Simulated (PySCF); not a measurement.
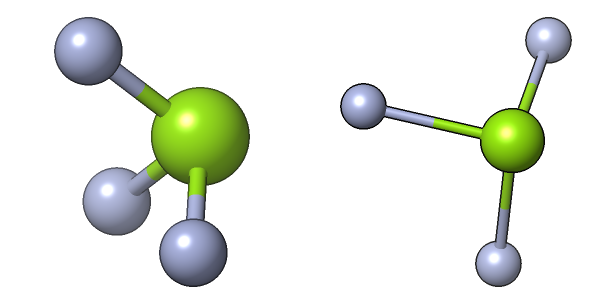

Both panels show the same species. Colours: selenium green, fluorine light blue.

Charge +1, singlet.

Question: Count the atoms of each element.

Answer: SeF3(+), 4 atoms: 1 selenium and 3 fluorine.

Question: How many bonds of each kind are drawn?

Answer: 3 F–Se. Sticks follow a distance rule.

Question: Give the symmetry (Schoenflies symbol).

Answer: C3v.

Question: How many sets of symmetry-equivalent atoms are there?

Answer: 2: 1 Se, 3 F.

The parts below concern this one geometry. Atoms keep their numbers from picture to picture. The computed structure is the end point of a PBE0/def2-TZVP optimisation.

**Shape**

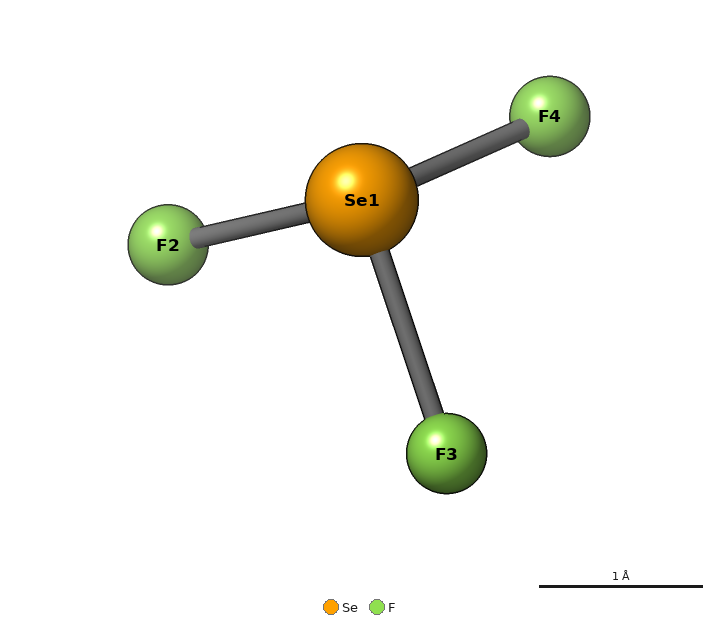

The atoms are numbered.

Question: How are the neighbours of atom 1 arranged?

Answer: Se1 has 3 neighbours (F2 at 1.65, F3 at 1.65, F4 at 1.65 Å); the arrangement is trigonal pyramidal.

**Electronic properties**

Level of theory: RKS-based PBE0, Se def2-TZVP, F def2-TZVP; non-relativistic; density fitting (PySCF 2.14.0).

Computed properties:

- HOMO energy (Kohn–Sham orbital): −18.98 eV
- LUMO energy (Kohn–Sham orbital): −9.45 eV
- HOMO–LUMO gap: 9.53 eV
- mean static polarisability: 21.9 bohr³
- ideal-gas entropy at 298 K (rigid rotor, harmonic): 285.0 J/(mol K)
- harmonic zero-point energy: 20.5 kJ/mol

**Thermal motion**

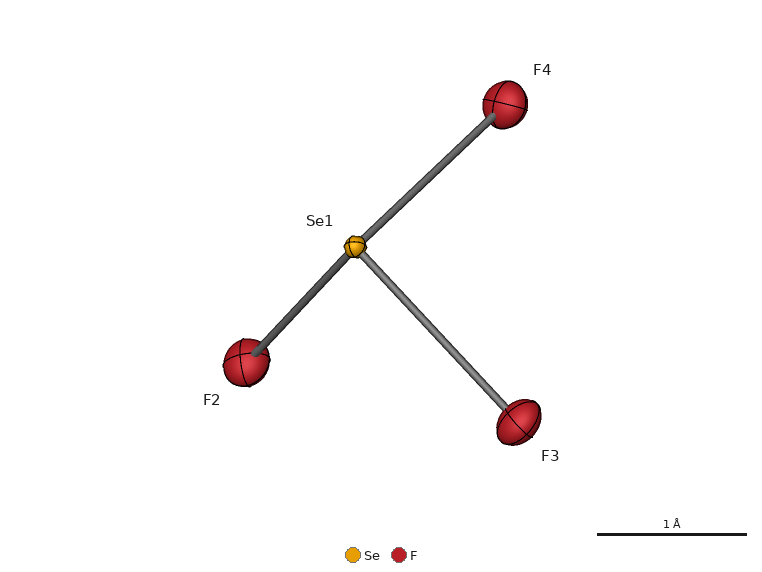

Displacement ellipsoids at the 50 % level, enlarged 3 times, from the internal vibrations of the free molecule (harmonic, no overall translation or rotation; no half-axis is drawn under 0.075 Å). Vibrations computed with RKS-based PBE0, Se def2-TZVP, F def2-TZVP; non-relativistic; density fitting (PySCF 2.14.0). Temperature: 0 K (zero-point motion alone).

List U_eq and the three principal root-mean-square amplitudes for each kind of atom.

```tsv
atom	U_eq (Å²)	rms amplitudes (Å)
Se1	0.00014	0.011, 0.011, 0.014
F2, F3, F4	0.0011	0.025, 0.035, 0.038
```

**Vibrations**

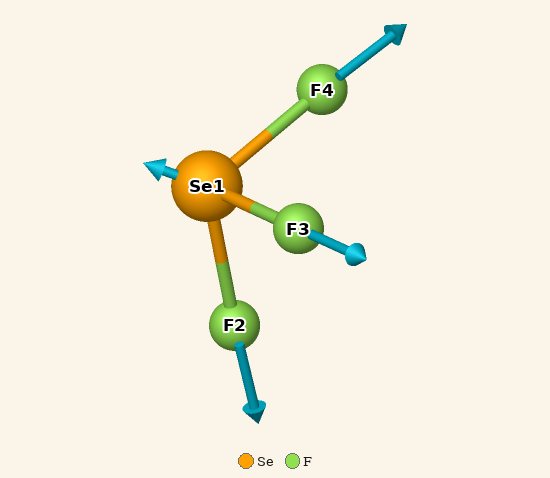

The arrows show one normal mode. Harmonic vibrations computed with RKS-based PBE0, Se def2-TZVP, F def2-TZVP; non-relativistic; density fitting (PySCF 2.14.0) at a stationary point of the same level.

Question: What kind of motion is it?

Answer: Mostly in-phase stretching of 3 F–Se bonds.

Question: At what wavenumber does it lie?

Answer: 837 cm⁻¹, symmetry a1 in C3v, infrared intensity 35 km/mol; it is mode 6 of 6 counted from the lowest.

The PySCF run behind this (4 atoms in its input) took 71 s of wall time on 4 threads (processor not recorded).
